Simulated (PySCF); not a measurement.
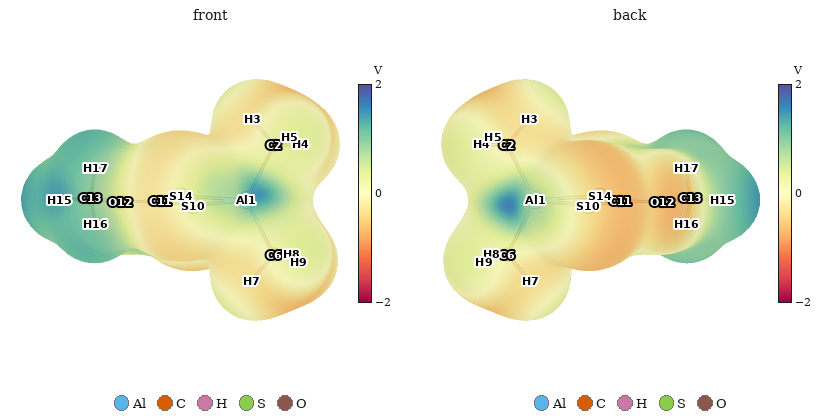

C4H9AlOS2 (AlMe2(S2COMe)). The electrostatic potential painted on the density surface at 0.002 e/bohr³, seen from the front and from behind; the colour scale runs from red (negative) to blue (positive).

Geometry: PBE0-D3(BJ)/def2-SVP.

Computed with PBE0/pcSseg-1 Al:pcSseg-2, SCF density, gas phase, non-relativistic (PySCF).

Input file:

```
{"job": {"kind": "nmr", "xc": "PBE0", "basis": {"default": "pcSseg-1", "Al": "pcSseg-2"}}, "charge": 0, "multiplicity": 1}
Al     1.173782     0.348823     0.524256
C      1.288064     0.365801     2.476898
H      0.296488     0.455375     2.947937
H      1.904087     1.208005     2.835057
H      1.755678    -0.558630     2.856480
C      2.699824     0.275288    -0.697611
H      2.380729     0.233989    -1.751167
H      3.322667    -0.614208    -0.502283
H      3.352968     1.156873    -0.582548
S     -0.527364     1.800673    -0.273676
C     -1.298299     0.314392    -0.583084
O     -2.490923     0.369457    -1.120366
C     -3.197734    -0.828069    -1.408504
S     -0.535396    -1.164430    -0.205738
H     -4.150919    -0.513723    -1.848543
H     -2.631123    -1.446968    -2.120154
H     -3.371086    -1.403248    -0.486684
```

Run with:

```sh
OMP_NUM_THREADS=1 python probes_run.py task.json out
```

Q: Describe the electrostatic potential map.

A: The most negative region (about −0.7 V) lies over S10 and O12, the most positive (about +1.5 V) over Al1 and C13.

Run time: the PBE0/pcSseg-1 Al:pcSseg-2 NMR shielding run behind this (17 atoms in its input) took 39 s on one thread of Arm Neoverse V2, with a peak memory of 1.2 GiB. The host was shared with other jobs.
